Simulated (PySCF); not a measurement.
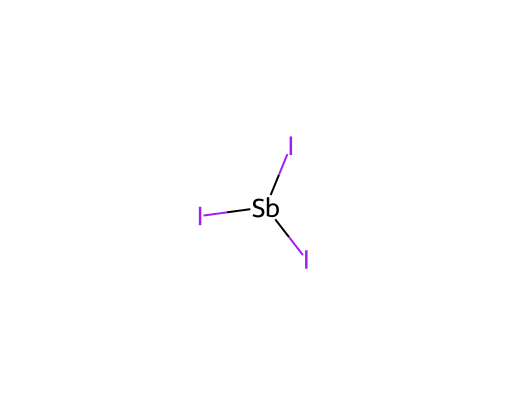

Skeletal drawing of a molecule.

> Transcribe the drawing into SMILES.

[I][Sb]([I])[I]

> What is the molecular formula?

SbI3.

> An optimisation with PBE0/def2-SVP with core potentials gave a structure of which point group?

C3v.

The parts below concern this one geometry. Atoms keep their numbers from picture to picture. Computed geometry: PBE0/def2-SVP with core potentials optimisation.

Shape

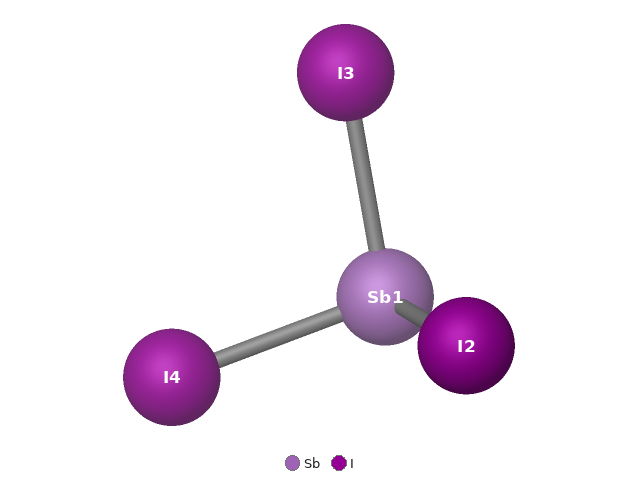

Numbered structure.

What are the angles I2–Sb1–I3?

```tsv
angle	degrees
I2–Sb1–I3	100.0
```

Vibrations

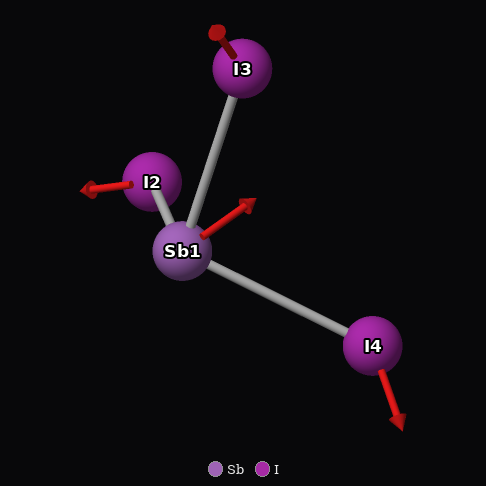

The arrows show one normal mode. Harmonic vibrations computed with RKS-based PBE0, Sb def2-SVP with ECP28, I def2-SVP with ECP28; scalar-relativistic core potentials; density fitting (PySCF 2.14.0) at a stationary point of the same level.

> What kind of motion is it?

Mostly I–Sb–I bending.

> Estimate its harmonic wavenumber.

77 cm⁻¹, symmetry a1 in C3v, infrared intensity 0.3 km/mol; it is mode 3 of 6 counted from the lowest.

Dipole moment

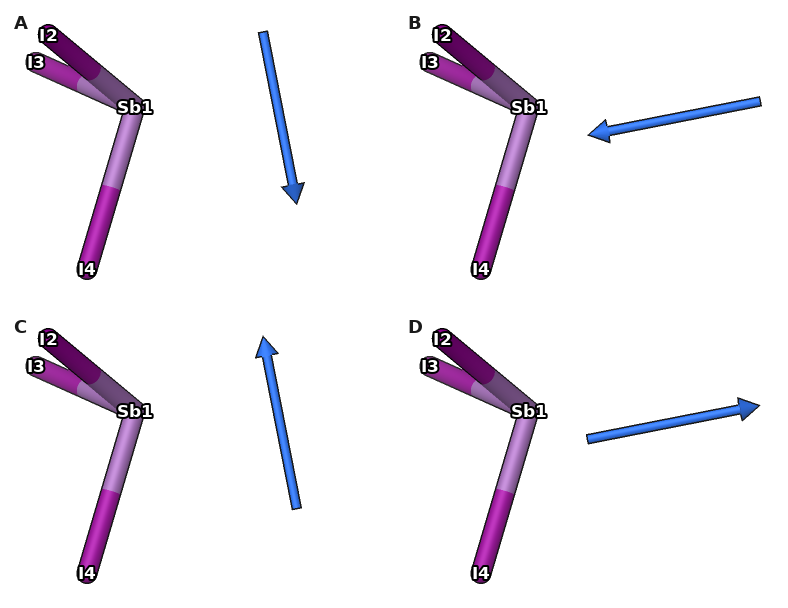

The same molecule four times, each with an arrow. Properties computed with RKS-based PBE0, Sb def2-SVP with ECP28, I def2-SVP with ECP28; scalar-relativistic core potentials; density fitting (PySCF 2.14.0).

> Which arrow points along the dipole moment, from the negative to the positive end?

D. The dipole moment is 1.75 D; it points from the side of I2, I3, I4 to the side of Sb1 (the outermost atoms at the two ends).

Charges

The questions are on atomic polar tensor charges. Level of theory: RKS-based PBE0, Sb def2-SVP with ECP28, I def2-SVP with ECP28; scalar-relativistic core potentials; density fitting (PySCF 2.14.0).

Give the atomic polar tensor charges atom by atom.

| atom | value (e) |
| --- | --- |
| Sb1 | 1.31 |
| I2 | −0.44 |
| I3 | −0.44 |
| I4 | −0.44 |

Cost: the PySCF run behind this (4 atoms in its input) took 38 s (wall time) on 4 threads (processor not recorded).
